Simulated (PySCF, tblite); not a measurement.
**C₅H₈FGaO₂: geometry, infrared bands and NMR shifts**

What infrared bands and NMR shifts should C₅H₈FGaO₂ (`CCOC1=[CH][Ga]([F])[O]C1`) show?

The runs use tblite 0.8.0 and PySCF 2.14.0, with density-fitted response routines of our own; the level of theory stands in each step. All values are computed, except where a source is named. Atoms count from 0, in the outputs and in this text.

## (1) The starting structure

17 atoms, charge 0, multiplicity 1; geometry from: force field or distance geometry start.

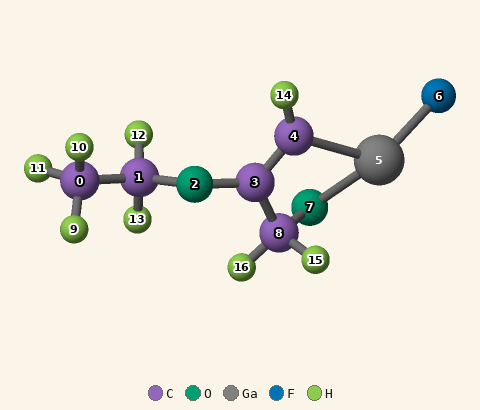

The starting geometry (carbon purple, oxygen teal, gallium grey, fluorine blue, hydrogen green), atoms numbered.

## (2) Relaxing the molecule with GFN2-xTB

The job: settings as JSON, then the geometry in Å.

```
{"job": {"kind": "relax", "xc": "GFN2-xTB", "basis": "xTB"}, "charge": 0, "multiplicity": 1}
C     -2.988300    -0.213000    -0.040000
C     -1.533100     0.004000    -0.377900
O     -0.691700    -0.176700     0.772300
C      0.692100    -0.016900     0.682000
C      1.297700     0.966400     1.303400
Ga     3.412700     0.670300     0.803300
F      4.718300     2.155900     0.703500
O      2.470600    -0.273600    -0.792600
C      1.545300    -0.957800    -0.053700
H     -3.163900    -1.289900     0.242400
H     -3.339300     0.396600     0.827700
H     -3.633100     0.073700    -0.892200
H     -1.420300     0.972800    -0.861100
H     -1.271400    -0.802800    -1.117600
H      0.832500     1.750000     1.896000
H      2.115900    -1.556000     0.725700
H      0.949200    -1.691100    -0.637900
```

Command:

```bash
$ OMP_NUM_THREADS=1 python probes_run.py task.json out
```

One launch serves the whole session: the jobs run in the order shown.

Output:

```text
step      E/eV     max force
  0    -784.64409    2.116
  1    -784.92453    2.017
  2    -785.14893    1.749
  3    -785.43152    1.484
  4    -785.65169    1.415
  5    -785.78811    0.938
  6    -785.86088    0.631
  7    -785.89173    0.405
  8    -785.92028    0.450
  9    -785.94498    0.451
 10    -785.97613    0.499
 11    -786.00366    0.456
 12    -786.02893    0.432
 13    -786.05759    0.559
 14    -786.08639    0.529
 15    -786.11001    0.377
 16    -786.12772    0.253
 17    -786.14036    0.237
 18    -786.15073    0.256
 19    -786.16102    0.241
 20    -786.17081    0.252
 21    -786.17947    0.236
 22    -786.18738    0.206
 23    -786.19436    0.202
 24    -786.20012    0.174
 25    -786.20487    0.208
 26    -786.20866    0.161
 27    -786.21173    0.170
 28    -786.21446    0.144
 29    -786.21714    0.128
 30    -786.21902    0.106
 31    -786.22099    0.119
 32    -786.22237    0.096
 33    -786.22386    0.105
 34    -786.22572    0.141
 35    -786.22790    0.139
 36    -786.22973    0.124
 37    -786.23089    0.081
 38    -786.23164    0.064
 39    -786.23234    0.084
 40    -786.23320    0.080
 41    -786.23411    0.088
 42    -786.23487    0.076
 43    -786.23583    0.088
 44    -786.23704    0.090
 45    -786.23863    0.096
 46    -786.24069    0.138
 47    -786.24360    0.163
 48    -786.24775    0.188
 49    -786.25294    0.197
 50    -786.25845    0.199
 51    -786.26304    0.169
 52    -786.26663    0.150
 53    -786.26964    0.229
 54    -786.27433    0.265
 55    -786.27969    0.211
 56    -786.28831    0.275
 57    -786.29511    0.189
 58    -786.30370    0.237
 59    -786.31130    0.295
 60    -786.30408    0.680
 61    -786.32384    0.258
 62    -786.33016    0.242
 63    -786.34349    0.509
 64    -786.35410    0.172
 65    -786.35904    0.166
 66    -786.37328    0.325
 67    -786.38134    0.161
 68    -786.38556    0.128
 69    -786.38958    0.133
 70    -786.39182    0.126
 71    -786.39556    0.112
 72    -786.39767    0.127
 73    -786.39890    0.093
 74    -786.39985    0.058
 75    -786.40081    0.078
 76    -786.40160    0.098
 77    -786.40230    0.102
 78    -786.40303    0.087
 79    -786.40383    0.062
 80    -786.40472    0.068
 81    -786.40563    0.079
 82    -786.40677    0.081
 83    -786.40826    0.110
 84    -786.41006    0.112
 85    -786.41185    0.082
 86    -786.41333    0.077
 87    -786.41439    0.074
 88    -786.41539    0.084
 89    -786.41635    0.082
 90    -786.41716    0.068
 91    -786.41783    0.066
 92    -786.41855    0.081
 93    -786.41955    0.093
 94    -786.42100    0.092
 95    -786.42236    0.085
 96    -786.42334    0.073
 97    -786.42399    0.070
 98    -786.42482    0.078
 99    -786.42619    0.112
100    -786.42788    0.097
101    -786.42920    0.072
102    -786.43009    0.083
103    -786.43080    0.080
104    -786.43153    0.073
105    -786.43219    0.063
106    -786.43271    0.060
107    -786.43317    0.052
108    -786.43372    0.073
109    -786.43448    0.157
110    -786.43518    0.130
111    -786.43662    0.086
112    -786.43835    0.062
113    -786.43916    0.059
114    -786.43969    0.068
115    -786.44035    0.062
116    -786.44108    0.081
117    -786.44189    0.085
118    -786.44276    0.088
119    -786.44346    0.067
120    -786.44386    0.073
121    -786.44421    0.068
122    -786.44460    0.056
123    -786.44513    0.064
124    -786.44554    0.043
125    -786.44601    0.044
126    -786.44648    0.047
127    -786.44693    0.044
128    -786.44731    0.046
129    -786.44770    0.044
130    -786.44815    0.043
131    -786.44862    0.041
132    -786.44900    0.045
133    -786.44927    0.042
134    -786.44950    0.039
135    -786.44979    0.039
136    -786.45015    0.040
137    -786.45050    0.033
138    -786.45076    0.032
139    -786.45093    0.029
140    -786.45109    0.025
141    -786.45127    0.028
142    -786.45147    0.026
143    -786.45168    0.027
144    -786.45185    0.028
145    -786.45199    0.028
146    -786.45212    0.023
147    -786.45224    0.019
148    -786.45233    0.016
149    -786.45237    0.012
150    -786.45239    0.010
151    -786.45241    0.010
```

Step by step: (not every step is listed)

| step | energy from step 0 (eV) | largest force (eV/Å) |
| --- | --- | --- |
| 0 | 0.0000 | 2.1163 |
| 1 | -0.2804 | 2.0167 |
| 2 | -0.5048 | 1.7494 |
| 3 | -0.7874 | 1.4841 |
| 4 | -1.0076 | 1.4150 |
| 5 | -1.1440 | 0.9379 |
| 6 | -1.2168 | 0.6315 |
| 7 | -1.2476 | 0.4052 |
| 8 | -1.2762 | 0.4504 |
| 21 | -1.5354 | 0.2361 |
| 34 | -1.5816 | 0.1408 |
| 47 | -1.5995 | 0.1632 |
| 60 | -1.6600 | 0.6801 |
| 73 | -1.7548 | 0.0930 |
| 86 | -1.7692 | 0.0773 |
| 99 | -1.7821 | 0.1120 |
| 112 | -1.7943 | 0.0618 |
| 125 | -1.8019 | 0.0444 |
| 138 | -1.8067 | 0.0319 |
| 146 | -1.8080 | 0.0228 |
| 147 | -1.8081 | 0.0185 |
| 148 | -1.8082 | 0.0163 |
| 149 | -1.8083 | 0.0120 |
| 150 | -1.8083 | 0.0102 |
| 151 | -1.8083 | 0.0099 |

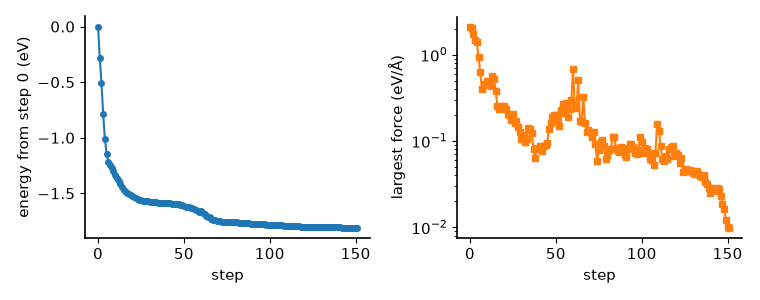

Energy and force, step by step.

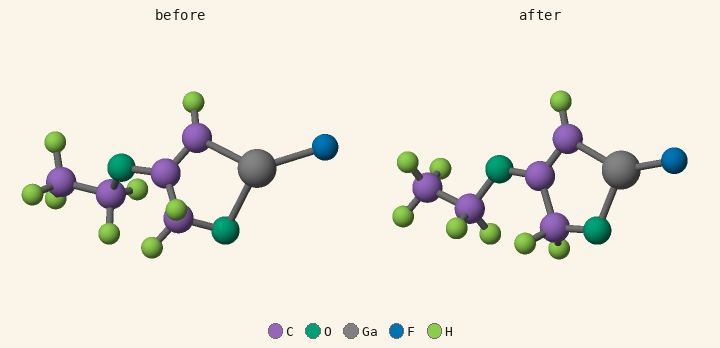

Before and after, at one scale.

Distances of close pairs at the start and the end, largest changes first:

| bond | before (Å) | after (Å) | change (Å) |
| --- | --- | --- | --- |
| Ga5–O7 | 2.080 | 1.817 | -0.263 |
| Ga5–F6 | 1.980 | 1.747 | -0.233 |
| C4–Ga5 | 2.193 | 1.987 | -0.206 |
| C3–C8 | 1.468 | 1.531 | +0.063 |
| O2–C3 | 1.396 | 1.341 | -0.055 |
| C0–H9 | 1.127 | 1.086 | -0.041 |
| C8–H15 | 1.136 | 1.099 | -0.037 |
| C0–H10 | 1.117 | 1.086 | -0.031 |

The final coordinates are the input of the step that follows.

## (3) Infrared spectrum with GFN2-xTB

The job: settings as JSON, then the geometry in Å.

```
{"job": {"kind": "ir", "xc": "GFN2-xTB", "basis": "xTB"}, "charge": 0, "multiplicity": 1}
C     -2.915649    -0.301978     0.106524
C     -1.449283    -0.480355    -0.255063
O     -0.698464     0.329246     0.640876
C      0.640084     0.382990     0.578643
C      1.344264     1.138470     1.428046
Ga     3.229176     0.822864     0.882967
F      4.906138     1.193436     1.203159
O      2.757609    -0.309344    -0.457768
C      1.375669    -0.434560    -0.485974
H     -3.081097    -0.593735     1.139646
H     -3.203620     0.738689    -0.009092
H     -3.532050    -0.917661    -0.541615
H     -1.271985    -0.166697    -1.290982
H     -1.157954    -1.532869    -0.152251
H      0.935945     1.749182     2.210239
H      1.108458    -1.491028    -0.343570
H      1.005762    -0.114620    -1.470418
```

Output:

```text
mode    cm-1     km/mol
  1      54.7      0.54
  2      67.3      0.40
  3      92.5     11.20
  4      96.4      9.86
  5     161.0      6.05
  6     170.7      0.58
  7     192.5     36.59
  8     208.9      0.13
  9     228.1      2.89
 10     343.5      1.12
 11     383.6     17.33
 12     469.2    108.05
 13     481.0      4.03
 14     503.4     39.97
 15     584.7     25.75
 16     653.4     44.82
 17     664.8     20.69
 18     834.2      5.30
 19     838.9      3.49
 20     910.6     14.17
 21     968.1      0.31
 22    1011.4      8.66
 23    1078.4     11.33
 24    1099.2     98.14
 25    1129.2     58.69
 26    1131.4     11.58
 27    1209.8      1.84
 28    1233.8    202.38
 29    1258.0      0.31
 30    1286.0      0.83
 31    1329.6     15.81
 32    1400.8     12.35
 33    1445.7      8.79
 34    1470.4      4.87
 35    1470.9      0.48
 36    1489.2      5.02
 37    1598.8    233.62
 38    2856.0     32.52
 39    2878.8     24.29
 40    2899.3     41.77
 41    2921.2     37.51
 42    3056.9     14.81
 43    3058.6     18.39
 44    3062.0     16.97
 45    3116.6      7.90
```

The strongest bands and the atoms that carry them (share of the mass-weighted mode):

| cm⁻¹ | km/mol | atoms |
| --- | --- | --- |
| 469 | 108.0 | F6 67 %, Ga5 25 % |
| 503 | 40.0 | O7 48 %, C4 11 % |
| 653 | 44.8 | H14 83 %, C4 12 % |
| 1099 | 98.1 | C8 44 %, O7 29 % |
| 1129 | 58.7 | C1 34 %, O2 19 %, C0 13 %, H11 10 % |
| 1234 | 202.4 | C3 54 %, O2 28 % |
| 1599 | 233.6 | C3 60 %, C4 33 % |
| 2899 | 41.8 | H13 48 %, H12 42 % |

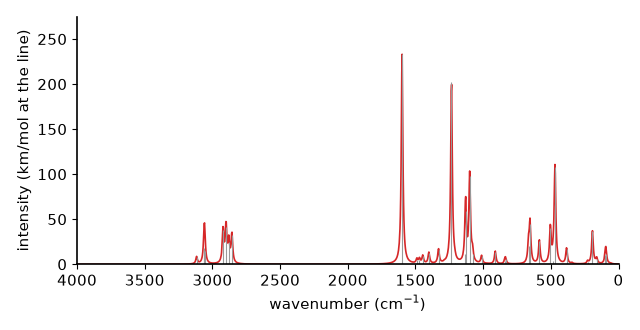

The infrared spectrum from these modes, unscaled. Lines are broadened to a width of 14 cm⁻¹ (Lorentzian).

## (4) Shielding tensors: PBE0/pcSseg-1

The job, as its differences from that of step 3:

```diff
@@ -1,2 +1,2 @@
-{"job": {"kind": "ir", "xc": "GFN2-xTB", "basis": "xTB"}, "charge": 0, "multiplicity": 1}
+{"job": {"kind": "nmr", "xc": "PBE0", "basis": "pcSseg-1"}, "charge": 0, "multiplicity": 1}
 C     -2.915649    -0.301978     0.106524
```

Method: GIAO PBE0/pcSseg-1 NMR shielding, non-relativistic, gas phase.

Output:

```text
coarse grid: 68752 points
cycle   1  E = -2369.2656127024  dE =  7.131e-01  |g| = 1.435e+00  |ddm| = 3.977e+00
cycle   2  E = -2368.7346821852  dE =  5.309e-01  |g| = 2.287e+00  |ddm| = 2.349e+00
cycle   3  E = -2369.5216456111  dE = -7.870e-01  |g| = 3.002e-01  |ddm| = 1.675e+00
cycle   4  E = -2369.5363626335  dE = -1.472e-02  |g| = 1.212e-01  |ddm| = 3.136e-01
cycle   5  E = -2369.5390925231  dE = -2.730e-03  |g| = 2.746e-02  |ddm| = 1.094e-01
cycle   6  E = -2369.5392413029  dE = -1.488e-04  |g| = 9.027e-03  |ddm| = 2.495e-02
cycle   7  E = -2369.5392556544  dE = -1.435e-05  |g| = 2.245e-03  |ddm| = 7.810e-03
cycle   8  E = -2369.5392566257  dE = -9.713e-07  |g| = 7.163e-04  |ddm| = 2.083e-03
final grid: 146328 points
cycle   9  E = -2369.5393379714  dE =  5.848e-08  |g| = 1.092e-03  |ddm| = 1.998e-03
cycle  10  E = -2369.5393376017  dE =  3.697e-07  |g| = 1.800e-03  |ddm| = 1.907e-03
cycle  11  E = -2369.5393381816  dE = -5.799e-07  |g| = 1.446e-04  |ddm| = 1.260e-03
cycle  12  E = -2369.5393381865  dE = -4.929e-09  |g| = 2.002e-05  |ddm| = 1.290e-04
cycle  13  E = -2369.5393381866  dE = -8.367e-11  |g| = 7.614e-06  |ddm| = 1.839e-05
converged SCF energy = -2369.5393381866

GIAO shielding tensors (ppm)
atom      isotropic    diamagn.    paramagn.     s11        s22        s33       span
  0 C      169.213     245.629     -76.416    153.277    168.636    185.728     32.450
  1 C      123.604     248.326    -124.722     97.319    107.985    165.509     68.189
  2 O      172.953     400.388    -227.435     46.873    226.732    245.253    198.380
  3 C       -1.462     257.760    -259.221   -114.071     19.402     90.284    204.355
  4 C       99.014     256.317    -157.303     29.458     87.128    180.457    151.000
  5 Ga    1477.395    2641.520   -1164.125   1235.426   1518.501   1678.258    442.833
  6 F      345.194     475.661    -130.467    235.785    370.196    429.599    193.814
  7 O      231.479     398.585    -167.106     58.340    293.921    342.175    283.835
  8 C      120.434     247.816    -127.382     99.010    109.728    152.565     53.555
  9 H       30.113      28.893       1.220     26.208     28.372     35.759      9.551
 10 H       30.107      29.058       1.050     26.220     28.305     35.796      9.576
 11 H       30.637      27.273       3.364     26.372     27.868     37.670     11.298
 12 H       27.754      32.670      -4.916     22.371     29.418     31.474      9.103
 13 H       27.760      32.425      -4.665     22.351     29.437     31.491      9.140
 14 H       26.624      31.550      -4.926     23.657     27.222     28.993      5.336
 15 H       27.059      30.820      -3.761     20.790     27.327     33.060     12.270
 16 H       27.066      31.020      -3.954     20.819     27.338     33.039     12.219
```

It took 2 min on 1 thread of Intel Xeon at 2.50GHz, shared host; peak memory 1.1 GiB.

The references, computed at this level on geometries of the same kind, shield at (ppm): 1H TMS 31.72, 13C TMS 186.9, 19F CFCl3 170.9, 17O H2O 336.1. Their shielding less the atom's gives the shift. The references are single molecules in the gas phase, so shifts against H2O, NH3, PH3, H3PO4 or CFCl3 are not on the usual liquid scales and can be off by tens of ppm. Atoms listed in one row are averaged.

| atoms | environment | σ (ppm) | δ (ppm) |
| --- | --- | --- | --- |
| C3 | alkene carbon bearing oxygen | -1.5 | 188.4 |
| C4 | β carbon of an enol-ether or enamine type C=C | 99.0 | 87.9 |
| C8 | allylic sp3 CH2 bonded to O | 120.4 | 66.5 |
| C1 | sp3 CH2 bonded to O | 123.6 | 63.3 |
| C0 | methyl carbon | 169.2 | 17.7 |
| H14 | hydrogen on a β carbon of an enol-ether or enamine type C=C | 26.62 | 5.09 |
| H15, H16 | hydrogen on an allylic sp3 CH2 bonded to O | 27.06 | 4.65 |
| H12, H13 | hydrogen on an sp3 CH2 bonded to O | 27.76 | 3.96 |
| H9, H10, H11 | hydrogen on a methyl carbon | 30.29 | 1.43 |
| O2 | ether oxygen | 173.0 | 163.1 |
| O7 | oxygen bonded to C, Ga, in a 5-membered ring | 231.5 | 104.6 |
| Ga5 | Ga bonded to C, F, O, in a 5-membered ring | 1477 | – |
| F6 | fluorine bonded to Ga | 345.2 | -174.2 |

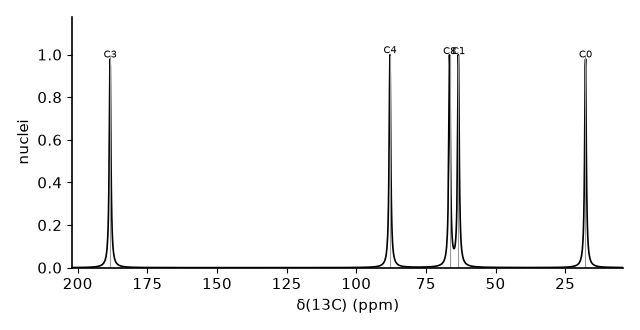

13C lines at the computed shifts, without couplings. Lines are broadened to a width of 0.68 ppm (Lorentzian).

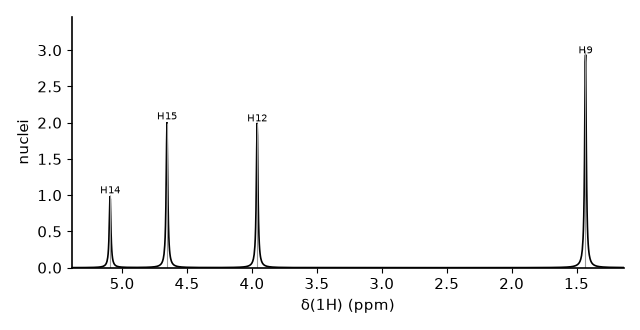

1H lines at the computed shifts, without couplings. Lines are broadened to a width of 0.01 ppm (Lorentzian).

Charges from the same density, by scheme (e):

| atoms | Mulliken | IAO | Hirshfeld | ESP fit |
| --- | --- | --- | --- | --- |
| C0 | -0.25 | -0.42 | -0.12 | -0.41 |
| C1 | -0.04 | -0.05 | 0.02 | 0.29 |
| O2 | -0.47 | -0.32 | -0.09 | -0.35 |
| C3 | 0.14 | 0.22 | 0.07 | 0.55 |
| C4 | -0.49 | -0.52 | -0.23 | -1.04 |
| Ga5 | 1.15 | 1.11 | 0.60 | 1.14 |
| F6 | -0.49 | -0.51 | -0.30 | -0.44 |
| O7 | -0.69 | -0.61 | -0.29 | -0.56 |
| C8 | 0.16 | -0.07 | -0.02 | -0.08 |

ESP fit charges:

C0 -0.41; C1 0.29; O2 -0.35; C3 0.55; C4 -1.04; Ga5 1.14; F6 -0.44; O7 -0.56; C8 -0.08; H9 0.12; H10 0.12; H11 0.11; H12 0.00; H13 0.01; H14 0.33; H15 0.10; H16 0.10

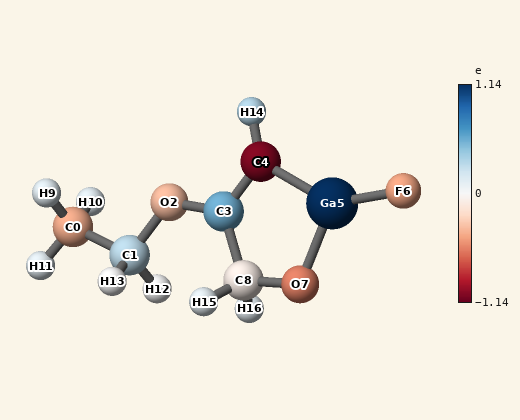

ESP fit charges, as colours on the atoms.

Mayer bond orders: C0–C1 1.08, C1–O2 0.86, O2–C3 1.05, C3–C4 1.69, C4–Ga5 0.95, Ga5–F6 0.85, Ga5–O7 0.81, O7–C8 0.96, C8–C3 0.99.

Ring of atoms C3, C4, Ga5, O7, C8: NICS(0) -8.1, NICS(1) -4.9, NICS(1)zz -6.9 ppm (means of both faces).

## (5) Outcome

| quantity | value |
| --- | --- |
| strongest single infrared mode (GFN2-xTB) | 1599 cm⁻¹, 234 km/mol |
| zero-point energy (GFN2-xTB) | 76.3 kcal/mol |
| 13C shifts against TMS (PBE0/pcSseg-1) | 188.4, 87.9, 66.5, 63.3, 17.7 ppm |
| 1H shifts against TMS (PBE0/pcSseg-1, means over atoms taken as alike) | 5.09, 4.65, 3.96, 1.43 ppm |
| 17O shifts against H2O (PBE0/pcSseg-1) | 163.1, 104.6 ppm |
| 19F shifts against CFCl3 (PBE0/pcSseg-1) | -174.2 ppm |
| shieldings of Ga (PBE0/pcSseg-1) | Ga5 1477.4 ppm |

In words: Relaxing lowered the energy by 1.808 eV in 151 steps; the close pair that moved most is Ga5–O7, from 2.080 to 1.817 Å. All 45 modes are real, so the xTB geometry is a minimum. The strongest single mode, at 1599 cm⁻¹, moves mainly C3 and C4. GFN2-xTB is a fitted tight-binding method: band positions and strengths are rough. Its intensities can rank the bands wrongly. The most deshielded carbon is C3 (alkene carbon bearing oxygen), at 188.4 ppm: an sp2 carbon further deshielded by the attached heteroatom. At PBE0/pcSseg-1: Shielding is most anisotropic at Ga5 (span 443 ppm, paramagnetic term -1164 ppm). Spin-orbit coupling is left out, which matters for shieldings and couplings at and beside the heavy atoms.
